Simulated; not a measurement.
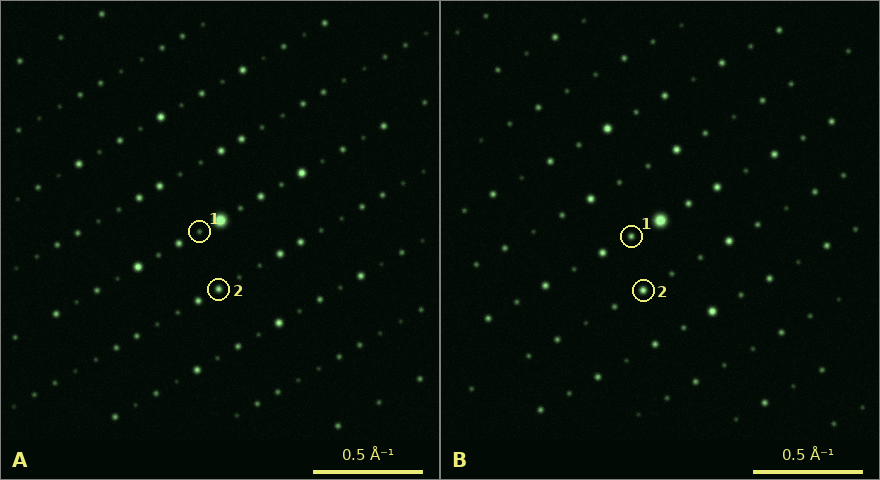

Kinematic electron diffraction patterns (300 kV, B = 0.5 Å², same scale) along [010] of the run's own cell, for the start and the end of one relaxation of Ca2BiRh2 with the program, DFT, PAW plane waves, pbe. k mesh 7×7×7. The start is a generated model structure, and the relaxation ends in the nearest stationary point of its symmetry, not necessarily the ground state. Spot 1 is 0 0 -1 and spot 2 is -1 0 -2 in both.

Start structure:

```
Rh Ca Bi
1.0
     0.00000    4.13558    0.00000
     4.13558    0.00000    0.00000
     2.06779    2.06779   -6.60354
Rh Ca Bi
2 2 1
Cartesian
  4.1356 2.0678 -3.3018
  2.0678 4.1356 -3.3018
  2.0678 2.0678 -2.0603
  4.1356 4.1356 -4.5432
  0.0000 0.0000 0.0000
```

Which pattern belongs to the start structure, and which to the relaxed one?

Answer. B is the start: its cell gives d(1) = 6.604 Å, d(2) = 3.014 Å and an angle of 46.8°. A is the relaxed structure, with d(1) = 9.229 Å (+39.8 %), d(2) = 3.153 Å (+4.6 %) and 59.2°.

Name reflections whose intensity changes strongly on relaxation.

Answer. 1 0 7 comes into sight; 1 0 -4 goes from 11 to 0.81 % of the strongest spot; 0 0 1 goes from 24 to 4 % of the strongest spot; 1 0 3 goes from 7.6 to 32 % of the strongest spot.

What did the relaxation do to the structure and the energy?

Answer. The volume changed by +10.1 % to 24.88 Å³ an atom; with the mean shift removed, the atoms moved by up to 0.60 Å relative to the cell; the space group stayed I4/mmm (No. 139); the free energy fell by 900 meV an atom. Relaxed cell: a = 3.671 Å, b = 3.671 Å, c = 9.587 Å, α = 78.96°, β = 78.96°, γ = 90.00°.

Timing: the run behind this (5 atoms in its input) needed 2.5 min of wall time on 2 threads of Arm Neoverse V1, with a peak memory of 0.51 GiB. Launch command: `dft run input.yaml --threads 2 --pin off --max-ram 2560MiB --backend cpu --events-out ev --progress --plain --runs-dir out`. The host was shared, so the time is rough. The program was a development build.
